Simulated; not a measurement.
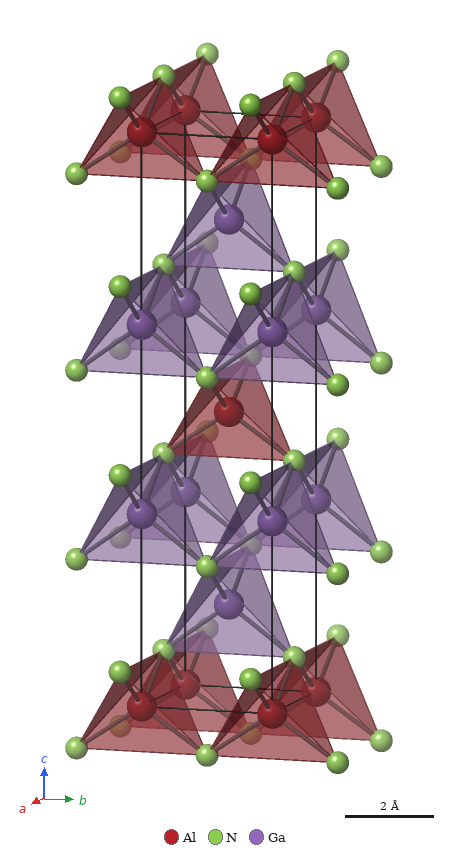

The image is a polyhedral drawing of a crystal, viewed slightly off an axis. The edges of the conventional unit cell are marked. A few atoms beyond the faces are included.

AlGa$_{2}$N$_{3}$, space group I-4m2 (No. 119), a = 3.153 Å, b = 3.153 Å, c = 13.341 Å, α = 90.00°, β = 90.00°, γ = 90.00°. Origin of the cell: a structure type filled with these elements by a generator (whether the compound takes this form wasn't checked). Earlier steps of the study, as a rule a relaxation of our own, may have changed the cell and positions, so they can lie some per cent off the listed ones. The program was used for an electronic-structure calculation on it.

This one geometry was computed with an electronic-structure code (DFT, plane waves, PAW) at five levels of theory: PBE0, PBE, HSE06, r2SCAN and PBE with spin-orbit coupling. It was relaxed beforehand with r2SCAN.

Which level gives the highest pressure at this volume, and what does that say about its equilibrium volume?

Highest: PBE (5.7 GPa) and PBE with spin-orbit coupling (5.7 GPa), which points to the largest equilibrium volume. Lowest, with the smallest volume: PBE0 (-0.4 GPa), HSE06 (-0.2 GPa) and r2SCAN (0.0 GPa). Levels within 0.5 GPa of each other can't be told apart.

How does the band gap change with the level of theory?

PBE with spin-orbit coupling: a gap of 2.45 eV, direct; PBE: a gap of 2.45 eV, direct; r2SCAN: a gap of 2.93 eV, direct; HSE06: a gap of 3.74 eV, direct; PBE0: a gap of 4.44 eV, direct.

Collect the results in a table.

| level | cutoff (eV) | k-mesh of the run's cell | gap (eV) | pressure (GPa) |
| --- | --- | --- | --- | --- |
| PBE0 | 420 | 6×6×6 | 4.44 | -0.4 |
| PBE | 420 | 12×12×12 | 2.45 | 5.7 |
| HSE06 | 420 | 6×6×6 | 3.74 | -0.2 |
| r2SCAN | 500 | 12×12×12 | 2.93 | 0.0 |
| PBE with spin-orbit coupling | 420 | 12×12×12 | 2.45 | 5.7 |

Gaps are taken on the k-mesh, the band path or extra points of each run.

Time and hardware: 5 timed runs behind this (inputs of 6 atoms) took 18 s to 4.6 min of wall time each (median 1.8 min), on 4 threads of Arm Neoverse N1. Of these: PBE band structure, 18 s; r2SCAN single point, 35 s; PBE0 single point, 4.5 min; HSE06 single point, 4.6 min. Launch command: `dft run input.yaml --threads 4 --pin off --max-ram 6451MiB --backend cpu --events-out ev --progress --plain --runs-dir out`. Each time covers all that its run computed. The hosts were shared, so the times are rough. The program was a development build.
